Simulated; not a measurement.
**B2W, relaxed**

Aim: in B2W, a structure type of another compound, with these elements put in, relax cell and atoms at 5 GPa, then read levels, charges and fields where it ends.

All numbers below are computed with an electronic-structure code (DFT, r2SCAN, with U = 3.25 eV and J = 0.83 eV on W d, spin-orbit coupling, plane waves, PAW).

## Step 1: Geometry

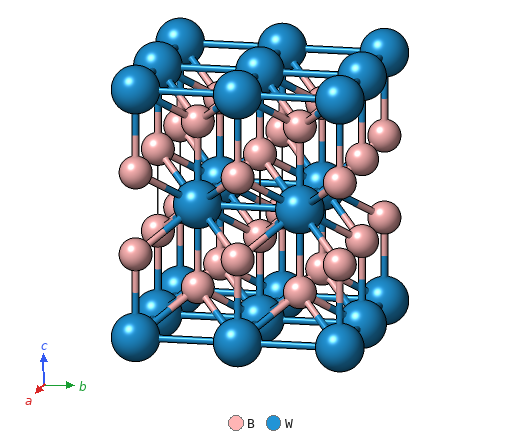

Viewed slightly off an axis; boron pink, tungsten blue. 2×2×1 cells are drawn. The cell drawn here is the conventional one.

The structure is tetragonal, space group I4/mmm (No. 139). Conventional cell: a = 2.698 Å, b = 2.698 Å, c = 6.572 Å, α = 90.00°, β = 90.00°, γ = 90.00°. B (site symmetry 4mm) is surrounded by 5 B at 2.17 to 2.21 Å and 5 W at 2.20 Å. W (site symmetry 4/mmm) has 10 B at 2.20 Å as nearest neighbours.

Symmetry-reduced, conventional setting; the input below types the cell that was run:

```cif
data_structure
_symmetry_space_group_name_H-M 'I4/mmm'
_symmetry_Int_Tables_number 139
_cell_length_a 2.6975
_cell_length_b 2.6975
_cell_length_c 6.5721
_cell_angle_alpha 90.000
_cell_angle_beta 90.000
_cell_angle_gamma 90.000
_cell_volume 47.82
loop_
_atom_site_label
_atom_site_type_symbol
_atom_site_symmetry_multiplicity
_atom_site_Wyckoff_symbol
_atom_site_fract_x
_atom_site_fract_y
_atom_site_fract_z
_atom_site_occupancy
B1 B 4 e 0.50000 0.50000 0.83470 1
W1 W 2 a 0.00000 0.00000 0.00000 1
```

It starts from an earlier solution of the starting cell (checkpoint.read).

## Step 2: The walk to rest

input.yaml

```yaml
crystal:
  lattice:
    - [0.0, 2.697549, 0.0]
    - [2.697549, 0.0, 0.0]
    - [1.348774, 1.348774, -3.286069]
  atoms:
    - { symbol: B, position: [0.3347, 0.3347, 0.3306] }
    - { symbol: B, position: [0.6653, 0.6653, 0.6694] }
    - { symbol: W, position: [0.0, 0.0, 0.0], spin: 1, spin_axis: [0.35498, 0.35498, -0.86486] }
kpoints:
  mp_grid: { grid: [7, 7, 7], shift: [0, 0, 0] }
magnetization:
  noncollinear: true
  spin_orbit: true
scf:
  occupations: { method: fermi_dirac }
  lower_state_search: "off"
hamiltonian:
  pseudopotentials: { kind: paw_fr }
  xc: r2scan
  hubbard:
    projectors: all-electron-ortho-atomic
    sites: [{ species: W, l: d, u: 3.25, j: 0.83 }]
basis:
  ecutwfc: 500
  fft_grid_basis: typed
relax:
  max_steps: 60
  cell: { p_target: 5.0 }
  f_tol: 0.03
output:
  forces: true
  stress: true
  eigenvalues: true
  bader: true
  populations: true
  elf: true
  write_potential: true
  volumetric_format: npy
  dos:
    e_range: [-12, 8]
    de: 0.05
    projected: { site_lists: { B: [B], W: [W] } }
    method: { smearing: { sigma: 0.1, scheme: gaussian } }
  write_density: true
checkpoint:
  read: saved_state
```

Started as:

```bash
dft run input.yaml --threads 2 --pin off --max-ram 3584MiB --backend cpu --events-out ev --progress --plain --runs-dir out
```

The program printed (excerpt; [...] marks lines left out):

```text
Warning: RAYON_NUM_THREADS=2 ignored (pool sized by the plan → 2); use --threads N
B: projections on atomic orbitals take those of the free atom [He] 2s2 2p1, of charge +0.00 (hamiltonian.pseudopotentials.projection_atoms); the dataset's partial waves leave at most 9.2e-14 of an orbital's norm unspanned inside its sphere
W: projections on atomic orbitals take those of the free atom [Kr 4d10 4f14] 5s2 5p6 5d4 6s2, of charge +0.00 (hamiltonian.pseudopotentials.projection_atoms); the dataset's partial waves leave at most 1.4e-6 of an orbital's norm unspanned inside its sphere
[...]
Pseudopotentials: kind: paw_fr
Pseudopotential: B, paw_fr, valence charge 3, recommended cutoff 500 eV (meta_gga), B.paw#standard-fr
Pseudopotential: W, paw_fr, valence charge 14, recommended cutoff 500 eV (meta_gga), W.paw#standard-fr
Functional definition: r2SCAN
[...]
Crystal: 3 atoms, lattice volume = 23.912 Å³
Basis set: ecut = 500 eV, 583 PW (Γ), exchange–correlation on 80×80×120 points (64 copies of the dense FFT grid, shifted against one another)
Bands: 28, of which v1, the nominal top of the filled ones, is band 20 counted from 1 (19 counted from 0)
Symmetry: 2 space group operations + 2 with time reversal
Magnetic group: BNS 12.62 (UNI 69), of the structure as read, at distance tolerance 2.9e-5 Å
k-points: 100 of 343 (time reversal used)
Projection manifold: j_resolved (fully-relativistic pseudo-atomic orbitals)
[...]
Starting moments: Σ|m| = 1 μB on 1 of 3 sites; this step starts from the density that it was given
[...]
SCF iter   1: F=-10680.001945 eV  HF=-10679.998509 eV  |F-HF|=3.44e-3  |Δ(HF+E_count)|=         —  Δρ=3.46e-3  dr2=8.12e-4  dr2_τ=4.57e-4  dr2_m=5.66e-6  ethr=4.09e-6  |M|=2.08e-4 ∫|m|=7.24e-4 μB  |m|>n=0.0e0 m-floor=0.0e0 τ_xc=2.5e-8  β_m=1.00  ⟨swp⟩=2.3  Hψ=20726  notcnv=0
[...]
spin=Noncollinear: Kerker preconditioning applied to the charge; magnetization (m_x, m_y, m_z) channels mix plain (no charge-response kernel on spin).
[...]
spin-set hold released at iteration 6 (site moments contracting): the magnetisation degrees of freedom join the quasi-Newton model from the next iteration; the mixer history was flushed
[...]
WARN: the starting moments were not kept: the SCF closed with an absolute magnetisation of 1.1e-5 μB, where they sum to 1 μB in size (1 site). That is at most 0.1 of that sum. Measured as dr2_m measures the in/out step, that magnetisation stands 3.9e-11 eV from none, at or under the [...]
relax step   1: F+E_penalty+E_count = -10680.00239724 eV  Δ(F+E_penalty+E_count) = +0.000e0 eV  max|allowed force component| = 1.162e0 eV/Å  Δτ_max = 0.0000 Å  P = +81.669 GPa  Ω = 23.912 Å³  (9 SCF iters, dr2 threshold 1.00e-7 eV, accepted)
Crystal: 3 atoms, lattice volume = 27.206 Å³
[...]
Projection manifold: j_resolved (fully-relativistic pseudo-atomic orbitals)
[...]
spin=Noncollinear: Kerker preconditioning applied to the charge; magnetization (m_x, m_y, m_z) channels mix plain (no charge-response kernel on spin).
[...]
SCF iter   4: F=-10681.007034 eV  HF=-10681.007112 eV  |F-HF|=7.79e-5  |Δ(HF+E_count)|=   1.19e-3  Δρ=1.46e-3  dr2=8.27e-4  dr2_τ=4.69e-6  dr2_m=2.97e-5  ethr=6.94e-5  |M|=2.13e-3 ∫|m|=5.35e-3 μB  |m|>n=0.0e0 m-floor=0.0e0 τ_xc=9.6e-7  β_m=0.31  ⟨swp⟩=2.0  Hψ=4287  notcnv=0  κ⁻¹=1.3e-3(r=3)
```

## Step 3: The output, continued

The log, continued (excerpt; [...] marks lines left out):

```text
SCF iter   5: F=-10681.007288 eV  HF=-10681.007167 eV  |F-HF|=1.21e-4  |Δ(HF+E_count)|=   5.51e-5  Δρ=9.80e-4  dr2=2.88e-4  dr2_τ=2.60e-6  dr2_m=2.90e-5  ethr=4.13e-6  |M|=9.12e-5 ∫|m|=3.33e-3 μB  |m|>n=0.0e0 m-floor=0.0e0 τ_xc=4.3e-7  β_m=0.31  ⟨swp⟩=1.6  Hψ=4164  notcnv=0  κ⁻¹=4.9e-4(r=4)
[...]
relax step   2: F+E_penalty+E_count = -10681.00743887 eV  Δ(F+E_penalty+E_count) = -1.005e0 eV  max|allowed force component| = 2.931e-1 eV/Å  Δτ_max = 0.0101 Å  P = +20.708 GPa  Ω = 27.206 Å³  energy of the carried Pulay correction = -1.141e-3 eV  (13 SCF iters, dr2 threshold 3.00e-7 eV, accepted)
[...]
relax step  11: F+E_penalty+E_count = -10681.51787172 eV  Δ(F+E_penalty+E_count) = -3.249e-4 eV  max|allowed force component| = 3.387e-2 eV/Å  Δτ_max = 0.0025 Å  P = +4.928 GPa  Ω = 27.842 Å³  energy of the carried Pulay correction = -1.344e-3 eV  (6 SCF iters, dr2 threshold 1.48e-8 eV, accepted)
[...]
relax step  13: F+E_penalty+E_count = -10681.54243444 eV  Δ(F+E_penalty+E_count) = -2.323e-2 eV  max|allowed force component| = 3.453e-1 eV/Å  Δτ_max = 0.0364 Å  P = +4.452 GPa  Ω = 27.917 Å³  energy of the carried Pulay correction = -1.368e-3 eV  (10 SCF iters, dr2 threshold 3.00e-7 eV, accepted)
relax step  14: F+E_penalty+E_count = -10681.68914373 eV  Δ(F+E_penalty+E_count) = -1.467e-1 eV  max|allowed force component| = 5.428e-1 eV/Å  Δτ_max = 0.0986 Å  P = +6.193 GPa  Ω = 27.933 Å³  energy of the carried Pulay correction = -1.373e-3 eV  (13 SCF iters, dr2 threshold 3.00e-7 eV, accepted)
```

(Continued in part 2 of 2.)

Timing: the run behind this (3 atoms in its input) needed 20 min of wall time on 2 threads of Arm Neoverse V2, with a peak memory of 0.88 GiB. The host was shared with other jobs. The program was a development build.
